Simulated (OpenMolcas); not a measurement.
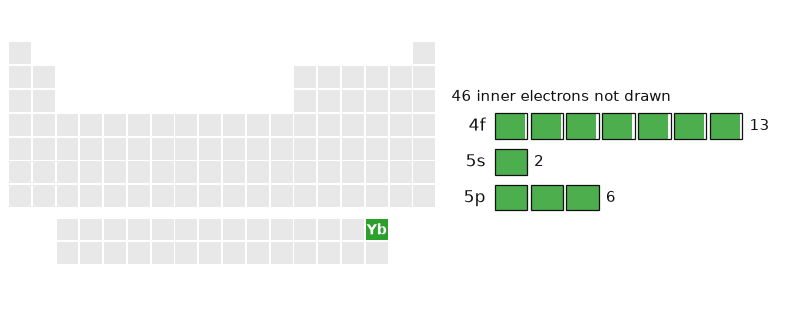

Left, the place of ytterbium in the periodic table; right, the outer shells of the leading configuration of the lowest level: a box for each of the 2l + 1 orbitals, shaded by the share of the shell that is filled, with the electron count at the right.

**Run report: Yb³⁺ complex, multiconfigurational calculation**

Yb³⁺ with 8 ligands (F; cube, 2.269 Å), embedded in CaF2 by model potentials and point charges, whose field is part of the energies. Computed at this level: state-averaged SS-CASPT2, IPEA shift 0.25, imaginary shift 0.1 hartree, closed shells 5s 5p of the metal and the valence shells of the ligands correlated, active space 13 electrons in the shell 4f, basis ANO-RCC-VDZP on the metal and ANO-RCC-VDZP on the ligands, DKH2 scalar Hamiltonian, spin-orbit coupling by RASSI with atomic mean-field integrals (OpenMolcas).

### Input file
```
&GATEWAY
Basis set
Yb.ANO-RCC-VDZP.
Yb1 0.0 0.0 0.0 Angstrom
End of basis
Basis set
F.ANO-RCC-VDZP.
L1 1.310008 1.310008 1.310008 Angstrom
L2 1.310008 1.310008 -1.310008 Angstrom
L3 1.310008 -1.310008 1.310008 Angstrom
L4 1.310008 -1.310008 -1.310008 Angstrom
End of basis
Basis set
Ca.EMB-AIMP.Pascual.0s.0s.ECP.CaF2.
PseudoCharge
* 21 symmetry-unique lattice sites within 7.6 angstrom
End of basis
Basis set
F.EMB-AIMP.Pascual.0s.0s.ECP.CaF2.
PseudoCharge
* 40 symmetry-unique lattice sites within 7.6 angstrom
End of basis
Symmetry
XYZ
AngMom=0.0 0.0 0.0
AMFI
RICD
XField
1348 Angstrom 0
* Evjen-weighted lattice charges
&SEWARD
&RASSCF
FileOrb=start.orb
Symmetry=2
Spin=2
nActEl=13 0 0
Inactive=35 32
Ras2=0 7
CIRoot=7 7 1
SDav=7
CIMx=300
Iter=150 100
PrWF=0.3
OrbListing=Nothing
MaxOrb=0
LevShft=1.0
>>> COPY $Project.JobIph JOB001
&RASSI
NrOfJobIphs=1 7
1 2 3 4 5 6 7
IphNames
JOB001
EJob
SpinOrbit
DIPRint=1.0
SOCoupling=1000.0
Subsets=2
Property=9
'ANGMOM' 1 'ANGMOM' 2 'ANGMOM' 3 'MLTPL  1' 1 'MLTPL  1' 2 'MLTPL  1' 3
'AMFI' 1 'AMFI' 2 'AMFI' 3
SOProperty=3
'ANGMOM' 1 'ANGMOM' 2 'ANGMOM' 3
>>> COPY JOB001 $Project.JobIph
&CASPT2
Multistate=7 1 2 3 4 5 6 7
NoMult
Frozen=18 13
IPEA=0.25
Imaginary=0.1
MaxIter=60
WThr=0.0 0.3 0.05
PrWF=0.5
NoMix
```

The file start.orb holds starting orbitals from an earlier step. A driver script formed the levels outside the program, from RASSI's spin-orbit matrix and the CASPT2 energies (for multi-state variants, the effective Hamiltonian), averaged over the components of each term or state. The log and the time are those of the CASPT2 step.

Run as:
```bash
OMP_NUM_THREADS=1 MOLCAS_MEM=2457 MOLCAS_PROJECT=a pymolcas a.inp > a.log  # once for each step of the input, in one work folder
```

### Log (extracts)
```
--- CASPT2 ---
Orbital specifications:
      -----------------------

      Symmetry species                           1   2
                                                ag  au
      Frozen orbitals                           18  13
      Inactive orbitals                         17  19
      Active orbitals                            0   7
      Secondary orbitals                        57  49
      Deleted orbitals                           0   0
      Number of basis functions                 92  88
Type of calculation                        SS-CASPT2
      Fock operator                              state-specific
      IPEA shift                                 0.25
      Real shift                                 0.00
      Imaginary shift                            0.10
      The input orbitals will be transformed to quasi-canonical
Reference energy:      -14845.0883608683
      E2 (Non-variational):      -2.4535843047
      Shift correction:          -0.0011591857
      E2 (Variational):          -2.4547434904
      Total energy:          -14847.5431043586
      Residual norm:              0.0000004315
      Reference weight:           0.67465
      Contributions to the CASPT2 correlation energy
      Active & Virtual Only:         -0.4756057219
      One Inactive Excited:          -0.2182087857
      Two Inactive Excited:          -1.7597697971
Reference energy:      -14845.0851283641
      E2 (Non-variational):      -2.4521845188
      Shift correction:          -0.0011576617
      E2 (Variational):          -2.4533421804
      Total energy:          -14847.5384705446
      Residual norm:              0.0000006207
      Reference weight:           0.67484
      Contributions to the CASPT2 correlation energy
      Active & Virtual Only:         -0.4751045546
      One Inactive Excited:          -0.2179691239
      Two Inactive Excited:          -1.7591108403
::    CASPT2 Root  1     Total energy: -14847.54310436
::    CASPT2 Root  2     Total energy: -14847.53847054
::    CASPT2 Root  3     Total energy: -14847.53854072
::    CASPT2 Root  4     Total energy: -14847.53850140
::    CASPT2 Root  5     Total energy: -14847.53856093
::    CASPT2 Root  6     Total energy: -14847.53853763
::    CASPT2 Root  7     Total energy: -14847.53844426
```

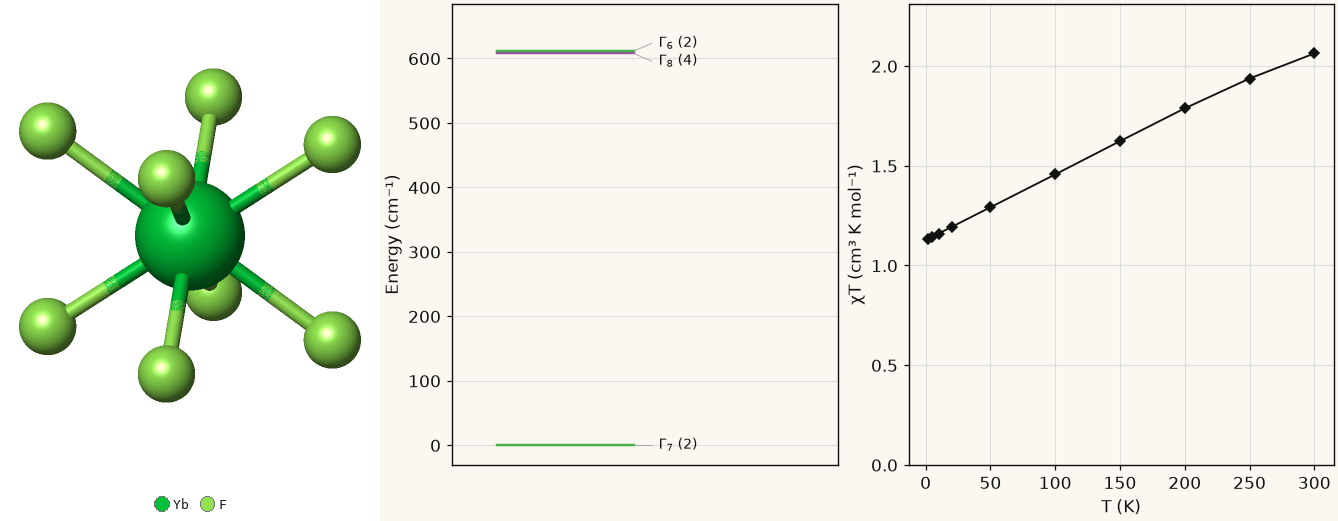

Yb³⁺ (4f¹³) as a dopant in CaF₂, a cluster with its 8 nearest F⁻ at 2.269 Å (cube) embedded in model potentials and point charges; the geometry was set, not optimised, and its levels and susceptibility. Labels give the representation in O, Td, D4 or D3 as the site allows (double group for half-integer spin) where it could be assigned and, in brackets, the degeneracy; spin-free states, where drawn, share the zero of the spin-orbit levels. Powder susceptibility by Van Vleck's formula. The ground level is Γ₇, a Kramers doublet, 100 % from states of spin multiplicity 2, effective J = 3.50, with |mJ| = 5/2 the largest share (75 %). Its principal g values are 3.47, 3.47 and 3.47, isotropic. The next level lies at 608 cm⁻¹ (Γ₈). The lowest J multiplet spreads over 611 cm⁻¹. χT is 1.13 cm³ K mol⁻¹ at 2 K and 2.06 at 300 K, an effective moment of 4.06 μB.

### Summary

- outcome: converged
- energy of the lowest spin-free term: −14847.54310 hartree
- energy of the lowest spin-orbit level: −14847.56170 hartree
- CASPT2 correlation energy: −2.4547 hartree
- largest spread among components of a term: 25.6 cm⁻¹
- lowest reference weight: 0.675
- hardware: 1 thread of Arm Neoverse V1, 24 GiB of memory available, shared host
- wall time: 61 s
- peak memory: 0.6 GiB

### Notes

To bear in mind: the geometry is set by hand, with no relaxation.
